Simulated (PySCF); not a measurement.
**C$_{7}$H$_{10}$N$_{2}$O: density, localisation and related maps**

Input file:

```
{"job": {"kind": "nmr", "xc": "PBE0", "basis": "pcSseg-1"}, "charge": 0, "multiplicity": 1}
C     -2.343181    -1.394330     0.169352
C     -1.382421    -0.220421     0.017462
C     -1.680938     0.877109     1.037048
O     -0.073441    -0.753073     0.218327
C      1.007135    -0.090791    -0.223384
C      2.255974    -0.664341     0.019642
C      3.370530     0.013372    -0.446043
N      3.298902     1.159027    -1.102617
N      2.141489     1.694075    -1.334792
C      1.026678     1.124989    -0.927296
H     -2.261559    -1.808770     1.170707
H     -2.098654    -2.172728    -0.548615
H     -3.363202    -1.061842     0.000980
H     -1.458169     0.180150    -1.003225
H     -2.672907     1.283153     0.860742
H     -1.641923     0.464323     2.042445
H     -0.954760     1.683914     0.967801
H      2.328751    -1.600628     0.549710
H      4.368126    -0.371972    -0.291032
H      0.128421     1.669463    -1.180250
```

Command:

```sh
OMP_NUM_THREADS=1 python probes_run.py task.json out
```

Geometry: GFN2-xTB.

All numbers below come from PySCF, PBE0/pcSseg-1, SCF density, gas phase, non-relativistic.

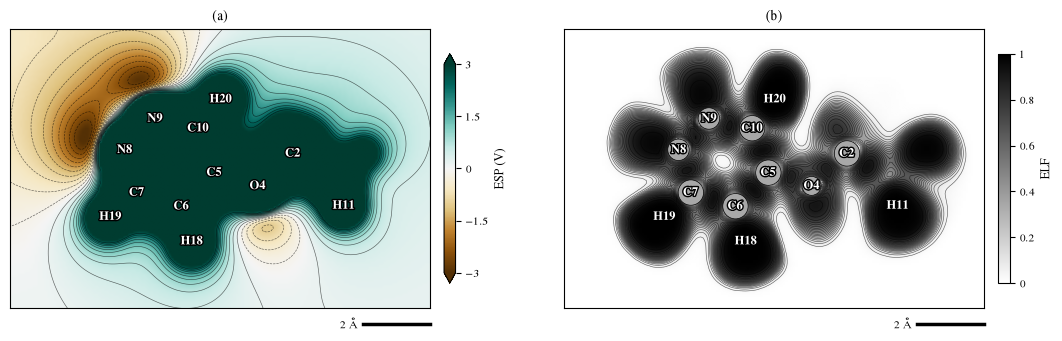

Figure 1. (a) molecular electrostatic potential; (b) ELF on the plane of atoms C5, C10 and H20. Grey discs cover the atomic cores in the ELF map.

Describe what can be read from this map.

Answer.
- Atoms in the plane: C, O, N and H.
- N–N (1.30 Å): the ELF peaks at about 0.90 between the atoms (a covalent bond).
- C–N (1.32 Å): the ELF peaks at about 0.90 between the atoms, as expected for a covalent bond.
- C–O (1.34 Å): the ELF peaks at about 0.90 between the atoms, as expected for a shared but strongly polarised pair.
- C–C (1.39 Å): the ELF peaks at about 0.95 between the atoms: a covalent bond.
- C–H (1.08 Å): the ELF climbs to about 1 towards the hydrogen, as it does in any bond to H (an ordinary covalent bond to hydrogen).
- The ELF also peaks beside O4, N8 and N9, away from the bonds: lone-pair regions.
- In this plane, outside the dense part of the molecule, the potential is most negative (−3.1 V) near N8.

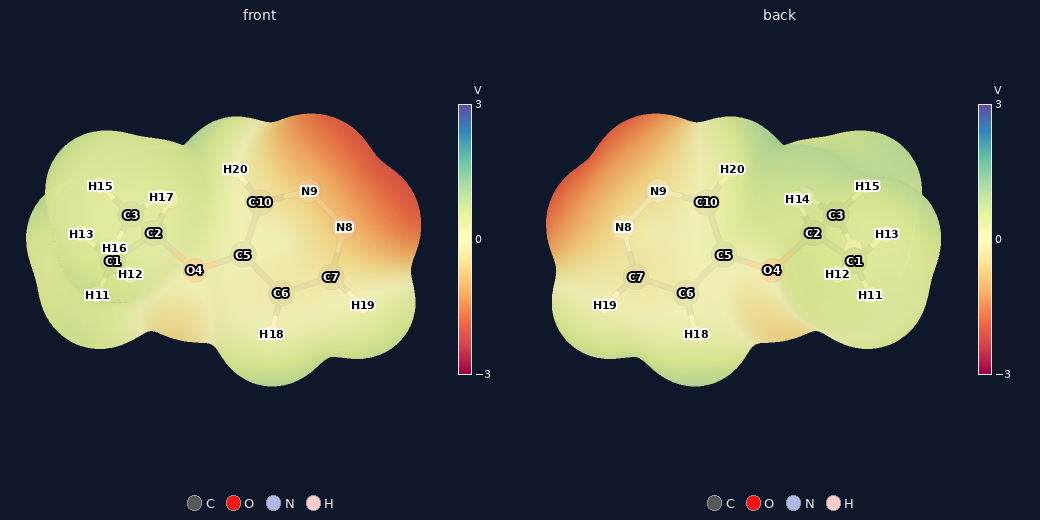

Figure 2. The electrostatic potential painted on the density surface at 0.001 e/bohr³, seen from the front and from behind; red is negative and blue positive.

Where is the surface potential most negative and most positive?

Answer. The most negative region (about −2.0 V) lies over N8 and N9, the most positive (about +1.0 V) over H14 and H20.

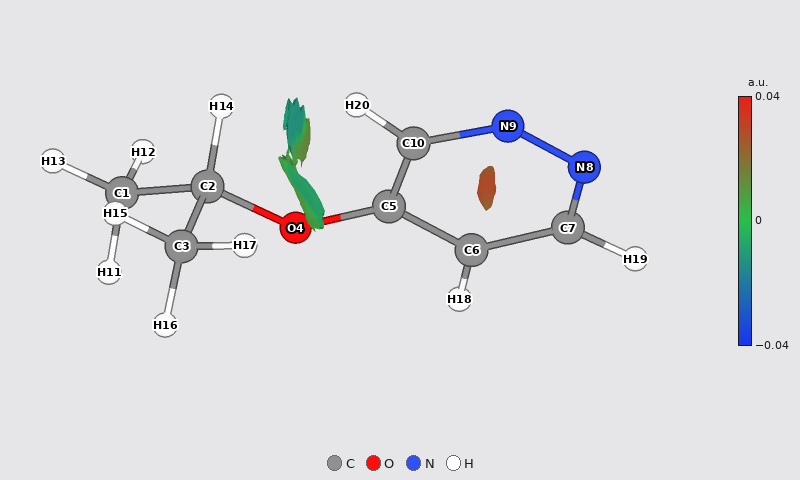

Figure 3. Non-covalent interaction (NCI) plot: the surface where the reduced density gradient is 0.4, for densities under 0.05 a.u., coloured by sign(λ₂)ρ; seen from one side.

What holds or crowds the atoms apart from the covalent bonds?

Answer. Between H14 and C2 on one side and C10 and H20 on the other: a weak contact, attractive (blue-green) on one side and crowded (olive to red) on the other; inside the ring or cage of C5, C6, C7, N8, N9 and C10: steric crowding (red).

Run time: the PBE0/pcSseg-1 NMR shielding run behind this (20 atoms in its input) took 51 s on one thread of Arm Neoverse V1, with a peak memory of 1 GiB. The host was shared with other jobs, which can slow a run.
